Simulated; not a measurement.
## Ca on Pt(111): change of the work function

Aim: the work function of Pt(111) at several coverages of Ca (fcc site), and the dipole that each adsorbate carries.

Main program and level: unnamed code; plane-wave DFT, PBE, built-in PAW.

### 1. The starting structure

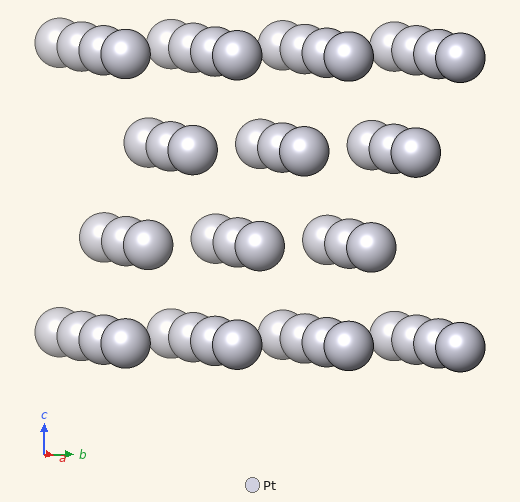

The starting structure, seen from the side, with the c axis up (platinum light grey). 3×3×1 cells are drawn. Some periodic images of atoms are drawn too.

The cell holds 4 atoms: 4 Pt. Cell: a = 2.772 Å, b = 2.772 Å, c = 24.790 Å, α = 90.0°, β = 90.0°, γ = 60.0°. Vacuum lies along c.

### 2. The clean slab

The bare slab comes first, as the zero from which every change is counted. The two lowest layers are held at bulk places and the upper ones relax. The dipole correction removes the false field that a one-sided slab makes across the periodic vacuum, so each face gets a flat vacuum level of its own.

The input, input.yaml:

```yaml
crystal:
  lattice:
    - [2.7718585823, 0.0, 0.0]
    - [1.3859292911, 2.4004999479, 0.0]
    - [0.0, 0.0, 24.7896391657]
  atoms:
    - { symbol: Pt, position: [0.0, 0.0, 0.3630549013] }
    - { symbol: Pt, position: [0.3333333333, 0.3333333333, 0.4543516338] }
    - { symbol: Pt, position: [0.6666666667, 0.6666666667, 0.5456483662] }
    - { symbol: Pt, position: [0.0, 0.0, 0.6369450987] }
kpoints:
  mp_grid: { grid: [12, 12, 1] }
hamiltonian:
  xc: pbe
scf:
  occupations: { method: fermi_dirac, width: 0.1 }
  convergence: { dr2_threshold: 1.0e-08 }
efield:
  axis: 3
  dipole_correction: true
  ramp_position: 0.97
  ramp_width: 0.06
relax:
  f_tol: 0.02
  max_steps: 60
  constraints: [{ sites: [0, 1] }]
output:
  write_potential: true
  write_density: true
  volumetric_format: npy
```

On the command line:

```bash
$ dft run input.yaml --threads 4 --pin off --max-ram 16384MiB --backend cpu --events-out ev --progress --plain --runs-dir out
```

Numbers of over 12 decimals in the logs are rounded to 6 here.

What it wrote:

```text
Engine: dft, aarch64-unknown-linux-gnu
Pseudopotentials: kind: paw
Pseudopotential: Pt, paw, valence charge 18, recommended cutoff 420 eV (normal), Pt.paw
Functional definition: PBE
  parameter kappa = 0.804
  parameter beta = 0.066725
  exchange = pbe_x(kappa = kappa, mu = beta*pi^2/3)
  correlation = pbe_c(beta = beta)
Crystal: 4 atoms, lattice volume = 164.946 Å³
Basis set: ecut = 420 eV, 3263 PW (Γ), exchange–correlation on 40×40×360 points (8 copies of the dense FFT grid, shifted against one another)
Bands: 44, of which v1, the nominal top of the filled ones, is band 36 counted from 1 (35 counted from 0)
Symmetry: 6 space group operations
k-points: 19 of 144 (time reversal used)
Non-local potential: Pt, projectors of the file, l = 0: 3, l = 1: 2, l = 2: 2, l = 3: 1
PAW form: soft (Blöchl's): semilocal exchange-correlation on the pseudo side does not see the compensation charge
PAW one-centre angular grid: Pt, 590 points (default); XC on 64 Gauss nodes
Initial density: superposition of atomic densities (neutral atoms: chi_scale 0, normalization atom), corrected by the library's trained network
Initial wavefunctions: pseudopotential atomic-orbital guess
Functional: x = pbe(κ = 0.804, μ = 0.219515), c = pbe(β = 0.066725)
SCF iter   1: F=—  HF=-50090.991717 eV  |F-HF|=—  |Δ(HF+E_count)|=         —  Δρ=5.75e-3  dr2=3.09e-1  ethr=1.77e-3  p=-0.000 e·Å  D=-7.16e-15 V/Å  ΔV_dip=0.00 eV  dr2_dipole=3.81e-7  V_vac-E_F(+/−)=5.23/5.23 eV  ⟨swp⟩=8.8  Hψ=3876  notcnv=0  defer=3
efield: sawtooth ramp at fractional position 0.9700 (set: `efield.ramp_position`, or a place that a band, a saddle search or an elastic batch's reference lends), width 0.0600; the density the first Hamiltonian is built on has a dipole p = -0.000 e·Å; the dipole correction subtracts the counter field D = -7.16e-15 V/Å, which shifts the + side's vacuum level by +0.00 eV against the − side's; the planar-averaged density in the ramp window peaks in size at 7.4e-6 e/Å³
preconditioner: auto → LDOS  [metal: Δε(μ)=0.021 eV  Ē_g=7.789 eV  σ=0.100 eV  W_gap=0.05  n_scr=18 (ndim 8)  ℏωp=18.3 eV  f_vac=0.582  D(μ)=6.47/eV (n_scr^D=38)  β→1.0]
SCF iter   2: F=—  HF=-50090.990102 eV  |F-HF|=—  |Δ(HF+E_count)|=   1.61e-3  Δρ=3.29e-3  dr2=3.42e-2  ethr=4.29e-4  p=-0.000 e·Å  D=-9.35e-6 V/Å  ΔV_dip=0.00 eV  dr2_dipole=9.91e-8  V_vac-E_F(+/−)=5.71/5.71 eV  ⟨swp⟩=2.5  Hψ=1067  notcnv=0  defer=17
SCF iter   3: F=—  HF=-50090.987444 eV  |F-HF|=—  |Δ(HF+E_count)|=   2.66e-3  Δρ=1.41e-3  dr2=2.98e-2  ethr=4.75e-5  p=0.000 e·Å  D=7.75e-6 V/Å  ΔV_dip=-0.00 eV  dr2_dipole=2.74e-8  V_vac-E_F(+/−)=5.60/5.60 eV  ⟨swp⟩=2.6  Hψ=1528  notcnv=0  defer=17
SCF iter   4: F=—  HF=-50090.985222 eV  |F-HF|=—  |Δ(HF+E_count)|=   2.22e-3  Δρ=6.04e-4  dr2=1.66e-3  ethr=4.14e-5  p=-0.000 e·Å  D=-5.42e-7 V/Å  ΔV_dip=0.00 eV  dr2_dipole=9.16e-11  V_vac-E_F(+/−)=5.69/5.69 eV  ⟨swp⟩=2.1  Hψ=1183  notcnv=0  defer=17
SCF iter   5: F=—  HF=-50090.985125 eV  |F-HF|=—  |Δ(HF+E_count)|=   9.70e-5  Δρ=2.71e-4  dr2=8.45e-5  ethr=2.30e-6  p=-0.000 e·Å  D=-3.90e-7 V/Å  ΔV_dip=0.00 eV  dr2_dipole=9.10e-10  V_vac-E_F(+/−)=5.68/5.68 eV  ⟨swp⟩=2.7  Hψ=1289  notcnv=0  defer=17
SCF iter   6: F=—  HF=-50090.985171 eV  |F-HF|=—  |Δ(HF+E_count)|=   4.56e-5  Δρ=4.16e-5  dr2=6.87e-6  ethr=1.17e-7  p=-0.000 e·Å  D=-3.58e-7 V/Å  ΔV_dip=0.00 eV  dr2_dipole=4.46e-10  V_vac-E_F(+/−)=5.66/5.66 eV  ⟨swp⟩=2.3  Hψ=1289  notcnv=0  defer=17
SCF iter   7: F=—  HF=-50090.985173 eV  |F-HF|=—  |Δ(HF+E_count)|=   1.85e-6  Δρ=1.19e-5  dr2=1.38e-7  ethr=9.54e-9  p=-0.000 e·Å  D=-5.42e-8 V/Å  ΔV_dip=0.00 eV  dr2_dipole=9.52e-11  V_vac-E_F(+/−)=5.66/5.66 eV  ⟨swp⟩=2.1  Hψ=1237  notcnv=0  defer=15
SCF iter   8: F=-50090.985173 eV  HF=-50090.985173 eV  |F-HF|=5.49e-8  |Δ(HF+E_count)|=   2.85e-7  Δρ=3.95e-6  dr2=8.81e-9  ethr=1.39e-11  p=-0.000 e·Å  D=-3.69e-9 V/Å  ΔV_dip=0.00 eV  dr2_dipole=1.60e-11  V_vac-E_F(+/−)=5.66/5.66 eV  ⟨swp⟩=8.6  Hψ=6861  notcnv=0
SCF 1 converged in 8 iterations: F = -50090.985173 eV  dr2 = 8.81e-9
  greatest PAW one-centre occupation: 1.000 electrons in one spin orbital (limit 2), on the Pt atom at site 2 (counted from 0), in its partial waves of l = 0
relax step   1: F+E_penalty+E_count = -50090.98517332 eV  Δ(F+E_penalty+E_count) = +0.000e0 eV  max|allowed force component| = 4.882e-1 eV/Å  Δτ_max = 0.0000 Å  (8 SCF iters, accepted)
Initial density: handed on by an earlier stage of this run
Initial wavefunctions: those handed on with the density
iter 1 solved again at ethr=6.41e-4 eV; its pass at ethr=3.10e-3 eV (dr2=4.62e-1 eV) is discarded
SCF iter   1: F=—  HF=-50091.029097 eV  |F-HF|=—  |Δ(HF+E_count)|=         —  Δρ=1.16e-2  dr2=4.80e-1  ethr=6.41e-4  p=0.000 e·Å  D=2.66e-7 V/Å  ΔV_dip=-0.00 eV  dr2_dipole=1.45e-1  V_vac-E_F(+/−)=5.71/5.71 eV  ⟨swp⟩=1.3  Hψ=3370  notcnv=0  defer=8
efield: sawtooth ramp at fractional position 0.9700 (set: `efield.ramp_position`, or a place that a band, a saddle search or an elastic batch's reference lends), width 0.0600; the density the first Hamiltonian is built on has a dipole p = 0.000 e·Å; the dipole correction subtracts the counter field D = 2.66e-7 V/Å, which shifts the + side's vacuum level by -0.00 eV against the − side's; the planar-averaged density in the ramp window peaks in size at 3.0e-6 e/Å³
preconditioner: auto → LDOS  [metal: Δε(μ)=0.019 eV  Ē_g=7.721 eV  σ=0.100 eV  W_gap=0.05  n_scr=18 (ndim 8)  ℏωp=18.3 eV  f_vac=0.575  D(μ)=6.64/eV (n_scr^D=50)  β→1.0]
SCF iter   2: F=—  HF=-50091.023852 eV  |F-HF|=—  |Δ(HF+E_count)|=   5.24e-3  Δρ=5.67e-3  dr2=1.45e-1  ethr=6.41e-4  p=0.004 e·Å  D=4.87e-3 V/Å  ΔV_dip=-0.12 eV  dr2_dipole=2.41e-2  V_vac-E_F(+/−)=5.55/5.67 eV  ⟨swp⟩=2.2  Hψ=1413  notcnv=0  defer=8
SCF iter   3: F=—  HF=-50091.004026 eV  |F-HF|=—  |Δ(HF+E_count)|=   1.98e-2  Δρ=2.86e-3  dr2=4.20e-2  ethr=2.02e-4  p=-0.007 e·Å  D=-7.20e-3 V/Å  ΔV_dip=0.18 eV  dr2_dipole=8.42e-5  V_vac-E_F(+/−)=5.86/5.68 eV  ⟨swp⟩=2.5  Hψ=1442  notcnv=0  defer=8
SCF iter   4: F=—  HF=-50090.997103 eV  |F-HF|=—  |Δ(HF+E_count)|=   6.92e-3  Δρ=9.64e-4  dr2=2.01e-3  ethr=5.84e-5  p=-0.003 e·Å  D=-3.38e-3 V/Å  ΔV_dip=0.08 eV  dr2_dipole=4.64e-5  V_vac-E_F(+/−)=5.76/5.68 eV  ⟨swp⟩=2.2  Hψ=1278  notcnv=0  defer=9
SCF iter   5: F=—  HF=-50090.996566 eV  |F-HF|=—  |Δ(HF+E_count)|=   5.37e-4  Δρ=2.91e-4  dr2=3.62e-4  ethr=2.79e-6  p=-0.003 e·Å  D=-2.80e-3 V/Å  ΔV_dip=0.07 eV  dr2_dipole=2.93e-5  V_vac-E_F(+/−)=5.74/5.68 eV  ⟨swp⟩=2.4  Hψ=1502  notcnv=0  defer=14
[...]
SCF iter   5: F=—  HF=-50091.007567 eV  |F-HF|=—  |Δ(HF+E_count)|=   1.08e-4  Δρ=1.80e-4  dr2=2.14e-4  ethr=1.16e-6  p=-0.001 e·Å  D=-7.97e-4 V/Å  ΔV_dip=0.02 eV  dr2_dipole=3.83e-6  V_vac-E_F(+/−)=5.69/5.67 eV  ⟨swp⟩=3.1  Hψ=1402  notcnv=0  defer=18
SCF iter   6: F=—  HF=-50091.007565 eV  |F-HF|=—  |Δ(HF+E_count)|=   1.81e-6  Δρ=9.20e-5  dr2=5.87e-5  ethr=2.97e-7  p=-0.001 e·Å  D=-1.00e-3 V/Å  ΔV_dip=0.02 eV  dr2_dipole=6.27e-8  V_vac-E_F(+/−)=5.70/5.67 eV  ⟨swp⟩=1.1  Hψ=836  notcnv=0  defer=18
SCF iter   7: F=—  HF=-50091.007553 eV  |F-HF|=—  |Δ(HF+E_count)|=   1.18e-5  Δρ=3.49e-5  dr2=1.06e-5  ethr=8.15e-8  p=-0.001 e·Å  D=-1.10e-3 V/Å  ΔV_dip=0.03 eV  dr2_dipole=8.90e-8  V_vac-E_F(+/−)=5.70/5.67 eV  ⟨swp⟩=1.2  Hψ=849  notcnv=0  defer=18
SCF iter   8: F=—  HF=-50091.007547 eV  |F-HF|=—  |Δ(HF+E_count)|=   6.41e-6  Δρ=1.21e-5  dr2=9.31e-7  ethr=1.47e-8  p=-0.001 e·Å  D=-1.07e-3 V/Å  ΔV_dip=0.03 eV  dr2_dipole=4.31e-9  V_vac-E_F(+/−)=5.70/5.67 eV  ⟨swp⟩=1.3  Hψ=862  notcnv=0  defer=18
SCF iter   9: F=—  HF=-50091.007565 eV  |F-HF|=—  |Δ(HF+E_count)|=   1.86e-5  Δρ=4.45e-6  dr2=4.79e-8  ethr=1.29e-9  p=-0.001 e·Å  D=-1.05e-3 V/Å  ΔV_dip=0.03 eV  dr2_dipole=1.77e-11  V_vac-E_F(+/−)=5.70/5.67 eV  ⟨swp⟩=2.0  Hψ=1206  notcnv=0  defer=17
SCF iter  10: F=-50091.007565 eV  HF=-50091.007565 eV  |F-HF|=8.49e-9  |Δ(HF+E_count)|=   3.09e-8  Δρ=1.25e-6  dr2=6.34e-9  ethr=1.39e-11  p=-0.001 e·Å  D=-1.05e-3 V/Å  ΔV_dip=0.03 eV  dr2_dipole=6.37e-10  V_vac-E_F(+/−)=5.70/5.67 eV  ⟨swp⟩=10.8  Hψ=6133  notcnv=0
SCF 3 converged in 10 iterations: F = -50091.007565 eV  dr2 = 6.34e-9
relax step   3: F+E_penalty+E_count = -50091.00756550 eV  Δ(F+E_penalty+E_count) = -1.103e-2 eV  max|allowed force component| = 7.115e-2 eV/Å  Δτ_max = 0.0918 Å  (10 SCF iters, accepted)
SCF iter   1: F=—  HF=-50091.008192 eV  |F-HF|=—  |Δ(HF+E_count)|=         —  Δρ=8.74e-4  dr2=5.06e-3  ethr=8.17e-5  p=-0.001 e·Å  D=-1.05e-3 V/Å  ΔV_dip=0.03 eV  dr2_dipole=1.69e-3  V_vac-E_F(+/−)=5.70/5.68 eV  ⟨swp⟩=2.1  Hψ=1462  notcnv=0  defer=18
efield: sawtooth ramp at fractional position 0.9700 (set: `efield.ramp_position`, or a place that a band, a saddle search or an elastic batch's reference lends), width 0.0600; the density the first Hamiltonian is built on has a dipole p = -0.001 e·Å; the dipole correction subtracts the counter field D = -1.05e-3 V/Å, which shifts the + side's vacuum level by +0.03 eV against the − side's; the planar-averaged density in the ramp window peaks in size at 2.0e-6 e/Å³
preconditioner: auto → LDOS  [metal: Δε(μ)=0.023 eV  Ē_g=7.759 eV  σ=0.100 eV  W_gap=0.06  n_scr=18 (ndim 8)  ℏωp=18.3 eV  f_vac=0.578  D(μ)=6.69/eV (n_scr^D=50)  β→1.0]
SCF iter   2: F=—  HF=-50091.008116 eV  |F-HF|=—  |Δ(HF+E_count)|=   7.63e-5  Δρ=3.88e-4  dr2=1.13e-3  ethr=7.03e-6  p=-0.001 e·Å  D=-6.34e-4 V/Å  ΔV_dip=0.02 eV  dr2_dipole=3.13e-4  V_vac-E_F(+/−)=5.69/5.67 eV  ⟨swp⟩=2.1  Hψ=1263  notcnv=0  defer=18
SCF iter   3: F=—  HF=-50091.008027 eV  |F-HF|=—  |Δ(HF+E_count)|=   8.81e-5  Δρ=2.54e-4  dr2=3.19e-4  ethr=1.57e-6  p=-0.002 e·Å  D=-1.78e-3 V/Å  ΔV_dip=0.04 eV  dr2_dipole=1.14e-6  V_vac-E_F(+/−)=5.72/5.67 eV  ⟨swp⟩=2.1  Hψ=1334  notcnv=0  defer=18
SCF iter   4: F=—  HF=-50091.007979 eV  |F-HF|=—  |Δ(HF+E_count)|=   4.87e-5  Δρ=5.52e-5  dr2=1.73e-5  ethr=4.43e-7  p=-0.001 e·Å  D=-1.25e-3 V/Å  ΔV_dip=0.03 eV  dr2_dipole=8.32e-7  V_vac-E_F(+/−)=5.70/5.67 eV  ⟨swp⟩=2.6  Hψ=1384  notcnv=0  defer=18
SCF iter   5: F=—  HF=-50091.007980 eV  |F-HF|=—  |Δ(HF+E_count)|=   1.25e-6  Δρ=2.60e-5  dr2=4.55e-6  ethr=2.40e-8  p=-0.001 e·Å  D=-1.28e-3 V/Å  ΔV_dip=0.03 eV  dr2_dipole=1.21e-7  V_vac-E_F(+/−)=5.70/5.67 eV  ⟨swp⟩=2.7  Hψ=1356  notcnv=0  defer=18
SCF iter   6: F=—  HF=-50091.007983 eV  |F-HF|=—  |Δ(HF+E_count)|=   2.75e-6  Δρ=1.36e-5  dr2=1.32e-6  ethr=6.32e-9  p=-0.001 e·Å  D=-1.27e-3 V/Å  ΔV_dip=0.03 eV  dr2_dipole=2.79e-9  V_vac-E_F(+/−)=5.70/5.67 eV  ⟨swp⟩=1.2  Hψ=826  notcnv=0  defer=18
SCF iter   7: F=—  HF=-50091.007983 eV  |F-HF|=—  |Δ(HF+E_count)|=   1.03e-7  Δρ=5.23e-6  dr2=2.30e-7  ethr=1.84e-9  p=-0.001 e·Å  D=-1.26e-3 V/Å  ΔV_dip=0.03 eV  dr2_dipole=3.75e-9  V_vac-E_F(+/−)=5.70/5.67 eV  ⟨swp⟩=1.2  Hψ=830  notcnv=0  defer=18
SCF iter   8: F=—  HF=-50091.007983 eV  |F-HF|=—  |Δ(HF+E_count)|=   2.13e-8  Δρ=1.98e-6  dr2=1.77e-8  ethr=3.19e-10  p=-0.001 e·Å  D=-1.27e-3 V/Å  ΔV_dip=0.03 eV  dr2_dipole=2.49e-10  V_vac-E_F(+/−)=5.70/5.67 eV  ⟨swp⟩=1.3  Hψ=909  notcnv=0  defer=18
SCF iter   9: F=-50091.007983 eV  HF=-50091.007983 eV  |F-HF|=3.28e-9  |Δ(HF+E_count)|=   1.65e-8  Δρ=5.76e-7  dr2=7.83e-10  ethr=1.39e-11  p=-0.001 e·Å  D=-1.27e-3 V/Å  ΔV_dip=0.03 eV  dr2_dipole=4.15e-12  V_vac-E_F(+/−)=5.70/5.67 eV  ⟨swp⟩=9.9  Hψ=5738  notcnv=0
SCF 4 converged in 9 iterations: F = -50091.007983 eV  dr2 = 7.83e-10
relax step   4: F+E_penalty+E_count = -50091.00798290 eV  Δ(F+E_penalty+E_count) = -4.174e-4 eV  max|allowed force component| = 3.487e-4 eV/Å  Δτ_max = 0.0131 Å  (9 SCF iters, accepted)
NSCF: frozen V_eff on 19 k-points
the band table was solved once a step of the walk had ended and its energy, with any forces and stress, was formed, with the checks that follow a solve (4584 applications of the Hamiltonian). They found nothing against the state; the energy, forces and stress were not computed again (output.eigenvalues in the input reference)
SCF converged after 9 iterations
Free energy (F): -50091.007983 eV
Harris-Foulkes:  -50091.007983 eV  (|F-HF|=3.28e-9)
Internal energy: -50090.790083 eV  (E = F + TS)
E sigma→0 (E₀):  -50090.899033 eV
Entropy (-TS):   -0.217900 eV (-54.475 meV/atom)
Fermi energy:    4.900471 eV
Dipole field:    D = -0.001269 V/Å  (p = -0.001156 e·Å, saw-weighted, corrected)
Work function:   Φ+ = 5.7030 eV   Φ− = 5.6716 eV
Levels:          The Fermi level and band energies are counted from a zero that moves with the ramp; work functions are not
--- Per-component energies (eV) ---
  E_band       = -1818.910560
  E_kinetic    = 2546.761399
  E_local      = -123966.042925  (includes V_loc(G=0)·N_el)
  E_nonlocal   = 800.189997
  E_hartree    = 60581.101335
  E_xc         = -1044.614578
  E_vxc        = -1207.827318  (∫ρ·V_xc dr)
  E_paw        = -37816.082999  (= ΣΔE_a)
  E_vpaw       = -1154.195293  (= ΣTr[D̂ρ^β])
  E_aug_tail   = 0.000812  (compensation charges beyond the density's cutoff)
  E_efield     = 0.000001  (sawtooth field / dipole correction)
  E_vefield    = 0.003642  (∫n·V_field dr)
  E_ewald      = 48807.896875
  E_smearing   = -0.217900  (= −TS)
  E_closure    = -0.000000  (closes the sum)
  Σ components = -50091.007983   (vs F -50091.007983, Δ=0.00e0)
--- Forces (eV/Å), atoms counted from 1 ---
  atom   1  Pt    -0.00000000    -0.00000000    -0.48014120
  atom   2  Pt     0.00000000    -0.00000000     0.47992532
  atom   3  Pt    -0.00000000    -0.00000000     0.00034872
  atom   4  Pt     0.00000000     0.00000000    -0.00014185
  max |Σ_I F_I| component: 9.01e-6 eV/Å
--- Band table (eV; the first three rows and the last of 19) ---
  k-point 0: bands = [... 32 lower, 3.3721, 3.7295, 3.7295, 4.4538, 4.4538, 4.4677, 4.8736, 4.8736, ... 4 higher]
  k-point 1: bands = [... 32 lower, 3.2564, 3.5694, 3.7370, 3.8498, 4.2372, 4.4477, 4.8839, 5.4119, ... 4 higher]
  k-point 2: bands = [... 32 lower, 3.0456, 3.1540, 3.4980, 3.7132, 4.4250, 4.6025, 4.9064, 6.3631, ... 4 higher]
  k-point 18: bands = [... 32 lower, 4.2535, 4.5924, 4.6084, 4.6216, 9.8513, 9.8824, 9.8903, 10.6257, ... 4 higher]
--- Relaxed structure (4 steps of the walk, 4 accepted, 0 SCFs on fresh bases) ---
  F+E_penalty+E_count = -50091.00798290 eV   max|allowed force component| = 3.487e-4 eV/Å
  atoms:
    - { symbol: Pt, position: [0.0, 0.0, 0.363055] }
    - { symbol: Pt, position: [0.333333, 0.333333, 0.454352] }
    - { symbol: Pt, position: [0.666667, 0.666667, 0.547405] }
    - { symbol: Pt, position: [1.786073762132227e-18, -8.930368810661091e-19, 0.641619] }
```

Run time: 17 s. Hardware: 4 threads of Arm Neoverse V1, shared host; peak memory 0.48 GiB; 66 s of CPU time.

Step by step:

```csv
step,energy less that of the first step (eV),largest force component (eV/Å)
1,0.0000,0.4882
2,-0.0114,0.3306
3,-0.0224,0.0711
4,-0.0228,0.0003
```

Forces are held to the 6 operations that the run works with; a distortion that breaks them can't arise in this run.

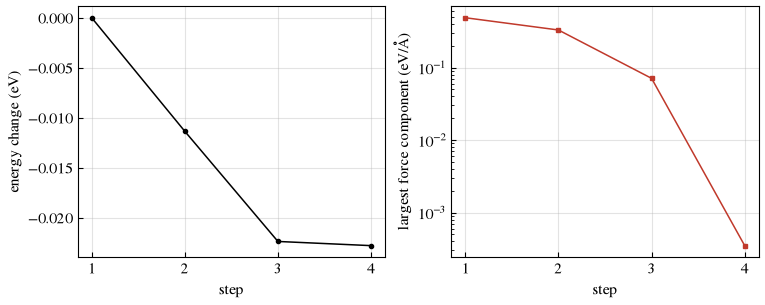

Energy and largest force along the relaxation.

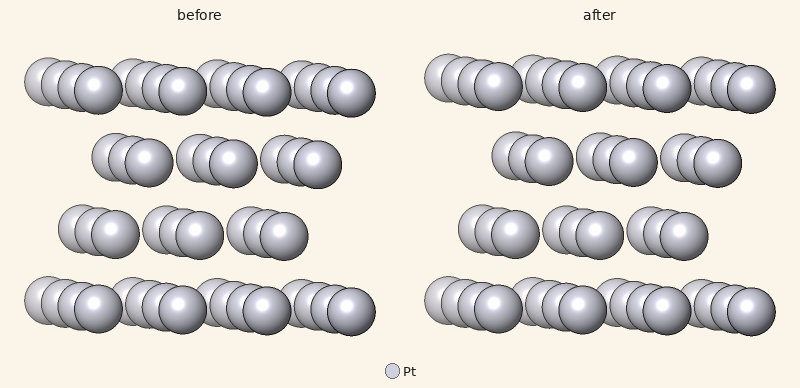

The structure before and after the relaxation, drawn at the same scale.

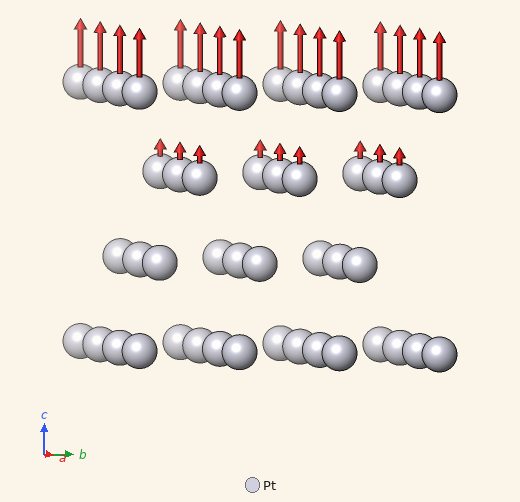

Displacements in the relaxation, exaggerated; the longest in the cell stands for 0.12 Å. 3×3×1 cells are drawn. Some periodic images of atoms are drawn too.

The atoms that moved most (Å):

```csv
atom,dx,dy,dz,length
Pt4,0.000,0.000,0.116,0.116
Pt3,0.000,0.000,0.044,0.044
```

This step gave:

```
energy at zero smearing        : -50090.8990 eV
work function, upper face      : 5.703 eV
work function, lower face      : 5.672 eV
dipole along the normal        : -0.001156 e·Å
step between the vacuum levels : 0.03145 eV
```

Running mean over 2.263 Å of the planar mean; the ramp of the sawtooth is left out. Table of electron's electrostatic potential energy less the Fermi level by z:

```csv
z (Å),electron's electrostatic potential energy less the Fermi level (eV)
4,5.67
6,5.61
8,-4.97
10,-12.1
12,-11.8
14,-11.8
16,-11.3
18,4.90
20,5.70
```

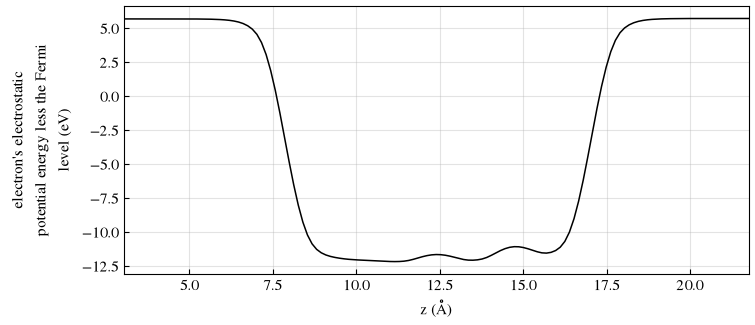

Electron's electrostatic potential energy less the Fermi level against z.

The relaxation took 4 steps and lowered the energy by 0.023 eV; the largest force on the free atoms ends at 3.5e-4 eV/Å.

The work function of the upper face is 5.70 eV.

[end of part 1 of 3]

[Logs are printed without paths, hosts, clocks, repeated set-up lines and the standing remarks that a program may print on its own settings, such as how far it seeks lower states.]

[Hosts, paths, dates, database ids (printed as entryN), source tags and the programs' standing remarks are cut or masked in the printed files.]

[Maps of the electrostatic potential energy from the program leave out the sawtooth potential of an applied field or a dipole correction, so their vacuum need not be flat; planar profiles and work functions include it.]
